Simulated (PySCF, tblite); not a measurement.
# C2H8AlN: dynamics, then NMR shifts and electronic excitations on frames, part 2 of 2

tblite 0.8.0 and PySCF 2.14.0. Atoms count from 0.

**9. Shielding tensors: 800 fs, PBE0/pcSseg-1**

Job settings and geometry (Å):

```
{"job": {"kind": "nmr", "xc": "PBE0", "basis": "pcSseg-1", "pop": false}, "charge": 0, "multiplicity": 1}
C      1.408200     0.892800     1.200300
N      0.038800     0.495300     0.940000
Al    -0.709900    -1.152900     0.615300
C     -2.648900    -1.455600     0.182400
H      1.782700     1.589800     0.430900
H      1.511600     1.359100     2.173900
H      1.994700    -0.030900     1.255700
H     -0.554200     1.332200     0.898500
H      0.329300    -2.220000     0.288900
H     -2.726400    -1.595200    -0.854500
H     -3.438900    -0.745500     0.475300
H     -2.871400    -2.426600     0.579200
```

With the program's defaults for keys left out, this is: GIAO PBE0/pcSseg-1 NMR shielding, non-relativistic, gas phase.

Log:

```text
coarse grid: 9824 points
cycle   1  E = -377.8250712756  dE =  1.045e-02  |g| = 5.307e-01  |ddm| = 2.887e+00
cycle   2  E = -377.7449613188  dE =  8.011e-02  |g| = 7.845e-01  |ddm| = 9.674e-01
cycle   3  E = -377.8928115900  dE = -1.479e-01  |g| = 1.193e-01  |ddm| = 6.237e-01
cycle   4  E = -377.8960050348  dE = -3.193e-03  |g| = 2.981e-02  |ddm| = 1.016e-01
cycle   5  E = -377.8962210693  dE = -2.160e-04  |g| = 4.681e-03  |ddm| = 2.590e-02
cycle   6  E = -377.8962271065  dE = -6.037e-06  |g| = 9.201e-04  |ddm| = 5.897e-03
final grid: 88280 points
cycle   7  E = -377.9159496322  dE = -1.567e-05  |g| = 7.218e-03  |ddm| = 1.550e-02
cycle   8  E = -377.9159396355  dE =  9.997e-06  |g| = 9.749e-03  |ddm| = 1.204e-02
cycle   9  E = -377.9159622197  dE = -2.258e-05  |g| = 1.200e-03  |ddm| = 7.096e-03
cycle  10  E = -377.9159625303  dE = -3.107e-07  |g| = 1.891e-04  |ddm| = 8.649e-04
cycle  11  E = -377.9159625384  dE = -8.049e-09  |g| = 4.087e-05  |ddm| = 1.817e-04
cycle  12  E = -377.9159625387  dE = -3.478e-10  |g| = 1.466e-05  |ddm| = 4.134e-05
converged SCF energy = -377.9159625387

GIAO shielding tensors (ppm)
atom      isotropic    diamagn.    paramagn.     s11        s22        s33       span
  0 C      149.959     241.472     -91.513    122.577    144.014    183.287     60.710
  1 N      182.385     322.719    -140.333    106.757    210.312    230.087    123.330
  2 Al     344.743     797.932    -453.189    295.093    349.028    390.108     95.016
  3 C      199.061     250.637     -51.576    188.396    198.044    210.744     22.348
  4 H       28.288      28.438      -0.149     23.101     26.339     35.424     12.323
  5 H       28.727      27.589       1.138     23.622     27.099     35.460     11.837
  6 H       28.236      29.008      -0.772     24.390     27.244     33.074      8.684
  7 H       29.270      33.450      -4.180     22.134     29.674     36.002     13.868
  8 H       27.197      31.045      -3.847     24.071     25.491     32.030      7.959
  9 H       33.191      32.272       0.919     28.917     30.021     40.636     11.719
 10 H       31.684      29.525       2.159     27.107     28.580     39.365     12.258
 11 H       32.649      29.144       3.505     28.516     29.497     39.933     11.417
```

It took 18 s on 1 thread of Intel Xeon at 2.50GHz, shared host; peak memory 0.53 GiB.

Key values: δ C0 37.0, C3 -12.1, N1 85.3, Al2 145.2, H8 4.52, H6 3.48 ppm.

**10. TDDFT and polarisability: 800 fs, PBE0/def2-SVPD**

The job, as its differences from that of step 9:

```diff
@@ -1,2 +1,2 @@
-{"job": {"kind": "nmr", "xc": "PBE0", "basis": "pcSseg-1", "pop": false}, "charge": 0, "multiplicity": 1}
+{"job": {"kind": "uv", "xc": "PBE0", "basis": "def2-SVPD", "nstates": 5, "ntriplets": 0}, "charge": 0, "multiplicity": 1}
 C      1.408200     0.892800     1.200300
```

Method: TDDFT PBE0/def2-SVPD, vertical, gas phase, core orbitals frozen in the response.

Log:

```text
coarse grid: 9824 points
cycle   1  E = -377.6605357575  dE = -2.206e-02  |g| = 5.099e-01  |ddm| = 4.235e+00
cycle   2  E = -377.5864544126  dE =  7.408e-02  |g| = 7.503e-01  |ddm| = 1.346e+00
cycle   3  E = -377.7256126493  dE = -1.392e-01  |g| = 1.098e-01  |ddm| = 7.707e-01
cycle   4  E = -377.7283924993  dE = -2.780e-03  |g| = 2.931e-02  |ddm| = 1.321e-01
cycle   5  E = -377.7286108172  dE = -2.183e-04  |g| = 4.522e-03  |ddm| = 3.706e-02
cycle   6  E = -377.7286168227  dE = -6.005e-06  |g| = 9.917e-04  |ddm| = 8.545e-03
final grid: 88280 points
cycle   7  E = -377.7766033091  dE = -1.637e-05  |g| = 7.108e-03  |ddm| = 5.105e-02
cycle   8  E = -377.7765930168  dE =  1.029e-05  |g| = 9.635e-03  |ddm| = 1.693e-02
cycle   9  E = -377.7766158916  dE = -2.287e-05  |g| = 1.187e-03  |ddm| = 9.767e-03
cycle  10  E = -377.7766162129  dE = -3.213e-07  |g| = 1.580e-04  |ddm| = 1.228e-03
cycle  11  E = -377.7766162190  dE = -6.135e-09  |g| = 3.645e-05  |ddm| = 2.417e-04
cycle  12  E = -377.7766162194  dE = -3.236e-10  |g| = 1.421e-05  |ddm| = 7.134e-05
converged SCF energy = -377.7766162194

Static polarisability (au): isotropic 64.100, principal 52.753 58.553 80.996

Singlet excitations
state   eV       nm        f      main configurations
  1   5.0113    247.4   0.10166   H->L 0.97
  2   5.6881    218.0   0.04288   H->L+1 0.89
  3   5.9936    206.9   0.00746   H-1->L 0.96
  4   6.2271    199.1   0.00584   H->L+2 0.90
  5   6.9204    179.2   0.00249   H->L+3 0.71, H-2->L 0.23
```

Run time: 18 s. Hardware: 1 thread of Intel Xeon at 2.50GHz, shared host; peak memory 0.62 GiB.

Key values: HOMO -6.53 eV, LUMO -0.58 eV; lowest singlet 5.01 eV.

**11. Shielding tensors: 1000 fs, PBE0/pcSseg-1**

Job settings and geometry (Å):

```
{"job": {"kind": "nmr", "xc": "PBE0", "basis": "pcSseg-1", "pop": false}, "charge": 0, "multiplicity": 1}
C      1.026500     0.587600     2.040800
N     -0.042400     0.184200     1.164800
Al    -0.496400    -1.221900     0.114100
C     -2.034200    -2.280400     0.684200
H      1.738900     1.351400     1.704700
H      0.715600     1.052600     3.003800
H      1.559900    -0.326500     2.380700
H     -0.683800     0.940800     0.981800
H      0.229800    -1.835200    -0.970000
H     -3.000400    -1.692000     0.794200
H     -1.937100    -2.607600     1.700300
H     -2.103300    -3.038900    -0.069800
```

Level: GIAO PBE0/pcSseg-1 NMR shielding, non-relativistic, gas phase.

Log:

```text
coarse grid: 9824 points
cycle   1  E = -377.7957920580  dE =  7.732e-02  |g| = 5.482e-01  |ddm| = 2.906e+00
cycle   2  E = -377.7352118732  dE =  6.058e-02  |g| = 7.456e-01  |ddm| = 1.144e+00
cycle   3  E = -377.8686372331  dE = -1.334e-01  |g| = 8.034e-02  |ddm| = 7.340e-01
cycle   4  E = -377.8698756666  dE = -1.238e-03  |g| = 3.204e-02  |ddm| = 8.597e-02
cycle   5  E = -377.8701230325  dE = -2.474e-04  |g| = 3.680e-03  |ddm| = 2.748e-02
cycle   6  E = -377.8701265589  dE = -3.526e-06  |g| = 5.728e-04  |ddm| = 4.393e-03
final grid: 88280 points
cycle   7  E = -377.8898647831  dE = -1.264e-05  |g| = 7.061e-03  |ddm| = 1.480e-02
cycle   8  E = -377.8898560551  dE =  8.728e-06  |g| = 9.383e-03  |ddm| = 1.337e-02
cycle   9  E = -377.8898769086  dE = -2.085e-05  |g| = 8.043e-04  |ddm| = 7.812e-03
cycle  10  E = -377.8898770426  dE = -1.340e-07  |g| = 1.591e-04  |ddm| = 6.588e-04
cycle  11  E = -377.8898770482  dE = -5.639e-09  |g| = 3.157e-05  |ddm| = 1.598e-04
cycle  12  E = -377.8898770485  dE = -2.308e-10  |g| = 1.157e-05  |ddm| = 3.865e-05
converged SCF energy = -377.8898770485

GIAO shielding tensors (ppm)
atom      isotropic    diamagn.    paramagn.     s11        s22        s33       span
  0 C      154.767     235.788     -81.021    124.892    149.797    189.611     64.720
  1 N      240.896     323.734     -82.838    204.997    245.288    272.402     67.405
  2 Al     307.096     798.243    -491.147    209.220    347.497    364.571    155.351
  3 C      189.178     255.229     -66.051    177.258    191.627    198.648     21.390
  4 H       28.660      27.603       1.057     23.449     26.464     36.069     12.620
  5 H       28.429      26.039       2.390     23.674     26.517     35.095     11.421
  6 H       28.411      27.206       1.205     23.657     26.609     34.967     11.310
  7 H       32.702      34.672      -1.970     24.499     31.861     41.747     17.247
  8 H       27.250      31.840      -4.590     23.125     25.010     33.615     10.489
  9 H       31.049      29.738       1.311     27.472     28.220     37.454      9.982
 10 H       32.099      30.766       1.333     28.315     29.598     38.384     10.069
 11 H       32.229      30.152       2.077     28.389     29.155     39.143     10.754
```

Wall time 14 s (1 thread of Intel Xeon at 2.50GHz, shared host); peak memory 0.54 GiB.

In short: δ C0 32.2, C3 -2.3, N1 26.8, Al2 182.9, H8 4.47, H6 3.31 ppm.

**12. Excited states and response: 1000 fs, PBE0/def2-SVPD**

The job, as its differences from that of step 11:

```diff
@@ -1,2 +1,2 @@
-{"job": {"kind": "nmr", "xc": "PBE0", "basis": "pcSseg-1", "pop": false}, "charge": 0, "multiplicity": 1}
+{"job": {"kind": "uv", "xc": "PBE0", "basis": "def2-SVPD", "nstates": 5, "ntriplets": 0}, "charge": 0, "multiplicity": 1}
 C      1.026500     0.587600     2.040800
```

With the program's defaults for keys left out, this is: TDDFT PBE0/def2-SVPD, vertical, gas phase, core orbitals frozen in the response.

Log:

```text
coarse grid: 9824 points
cycle   1  E = -377.6309457900  dE =  4.620e-02  |g| = 5.288e-01  |ddm| = 4.141e+00
cycle   2  E = -377.5691151643  dE =  6.183e-02  |g| = 7.291e-01  |ddm| = 1.487e+00
cycle   3  E = -377.7011466943  dE = -1.320e-01  |g| = 7.987e-02  |ddm| = 7.921e-01
cycle   4  E = -377.7024317477  dE = -1.285e-03  |g| = 3.168e-02  |ddm| = 1.037e-01
cycle   5  E = -377.7026871431  dE = -2.554e-04  |g| = 3.303e-03  |ddm| = 3.591e-02
cycle   6  E = -377.7026902632  dE = -3.120e-06  |g| = 5.262e-04  |ddm| = 8.004e-03
final grid: 88280 points
cycle   7  E = -377.7506685692  dE = -1.395e-05  |g| = 6.886e-03  |ddm| = 5.032e-02
cycle   8  E = -377.7506594880  dE =  9.081e-06  |g| = 9.235e-03  |ddm| = 1.636e-02
cycle   9  E = -377.7506804768  dE = -2.099e-05  |g| = 8.258e-04  |ddm| = 9.089e-03
cycle  10  E = -377.7506806300  dE = -1.532e-07  |g| = 1.286e-04  |ddm| = 8.238e-04
cycle  11  E = -377.7506806341  dE = -4.134e-09  |g| = 2.998e-05  |ddm| = 2.300e-04
cycle  12  E = -377.7506806344  dE = -2.610e-10  |g| = 1.126e-05  |ddm| = 6.121e-05
converged SCF energy = -377.7506806344

Static polarisability (au): isotropic 61.608, principal 52.717 59.405 72.700

Singlet excitations
state   eV       nm        f      main configurations
  1   3.9365    315.0   0.01485   H->L 0.99
  2   5.0772    244.2   0.01832   H->L+1 0.95
  3   5.4339    228.2   0.01381   H-1->L 0.98
  4   6.2582    198.1   0.06509   H->L+2 0.92
  5   6.4828    191.3   0.03517   H->L+3 0.93
```

Wall time 20 s (1 thread of Intel Xeon at 2.50GHz, shared host); peak memory 0.62 GiB.

This run: HOMO -6.22 eV, LUMO -0.94 eV; lowest singlet 3.94 eV.

**13. Comparing the runs: NMR shifts**

Shifts (ppm) of some atoms, chosen among heavy atoms and hydrogens apart, with basis size and wall time:

```csv
frame,C0,C3,H7,H9,H10,N1,Al2,functions,time
250 fs,38.6,-11.9,1.26,-0.40,-2.65,57.9,145.9,115,17 s
425 fs,40.4,-9.3,2.24,0.43,0.01,74.3,125.3,115,17 s
625 fs,32.9,-10.5,-0.53,-0.38,-0.31,47.3,154.0,115,17 s
800 fs,37.0,-12.1,2.45,-1.47,0.03,85.3,145.2,115,18 s
1000 fs,32.2,-2.3,-0.99,0.67,-0.38,26.8,182.9,115,14 s
```

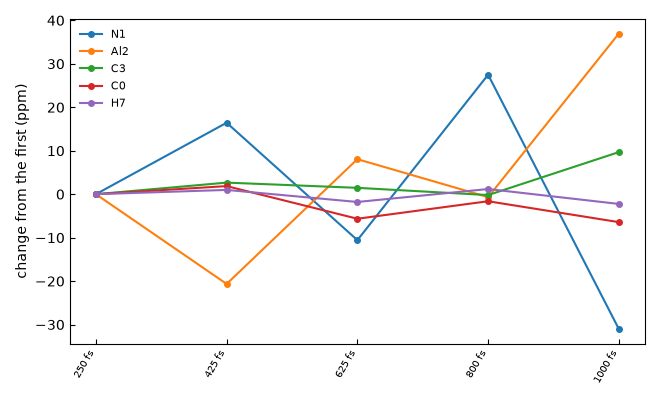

How five of the tabulated atoms move from run to run.

**14. Side by side: electronic excitations**

Excitations and ground-state properties, with basis size and wall time:

```csv
frame,lowest singlet (eV),brightest (eV),f,gap (eV),α (Å³),μ (D),functions,time
250 fs,4.84,6.34,0.055,6.06,9.45,1.40,148,24 s
425 fs,5.35,5.35,0.123,6.24,9.70,1.14,148,22 s
625 fs,4.92,6.42,0.054,6.12,9.22,1.30,148,23 s
800 fs,5.01,5.01,0.102,5.95,9.50,0.88,148,18 s
1000 fs,3.94,6.26,0.065,5.28,9.13,0.92,148,20 s
```

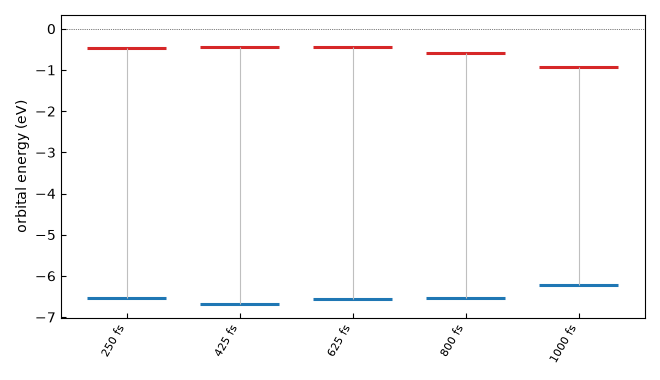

HOMO (blue) and LUMO (red) run by run.

**15. What came out**

This closing draws on all 2 parts.

| quantity | value |
| --- | --- |
| thermostat | 300 K |
| mean temperature, second half | 260 K |
| mean potential energy above the minimum | 0.30 eV |
| 13C shifts against TMS (PBE0/pcSseg-1, 250 fs) | 38.6, -11.9 ppm |
| 1H shifts against TMS (PBE0/pcSseg-1, 250 fs) | 5.17, 3.04, 2.97, 2.97, 1.26, -0.40, -1.32, -2.65 ppm |
| 15N shifts against NH3 (PBE0/pcSseg-1, 250 fs) | 57.9 ppm |
| 27Al shifts against AlH4- (PBE0/pcSseg-1, 250 fs) | 145.9 ppm |
| lowest singlet (PBE0/def2-SVPD, 250 fs) | 4.84 eV (256 nm), f = 0.033 |
| brightest single state of those computed | state 4, 6.34 eV, f = 0.055 |
| range of the shift of N1 | 26.8 to 85.3 ppm |
| range of the lowest singlet | 3.94 to 5.35 eV |

In words: In the second half the potential energy averages 0.30 eV above the minimum; equipartition over 30 harmonic modes at 300 K would give 0.39 eV. With 12 atoms the temperature swings widely (141 to 471 K). Shifts at one fixed geometry are not the observed spectrum, which averages over the motion. In the first frame run (250 fs): Shielding is most anisotropic at Al2 (span 129 ppm, paramagnetic term -454 ppm). The lowest singlet, at 4.84 eV, is HOMO→LUMO 0.97 and is weak; of the 5 states computed, the strongest absorption comes from state 4 at 6.34 eV. Across the 5 runs the shift of N1 moves most, between 26.8 (1000 fs) and 85.3 ppm (800 fs). The lowest singlet runs from 3.94 eV (1000 fs) to 5.35 eV (425 fs), while the orbital gap spans 5.28 to 6.24 eV. The lowest state need not be the same one in every run.
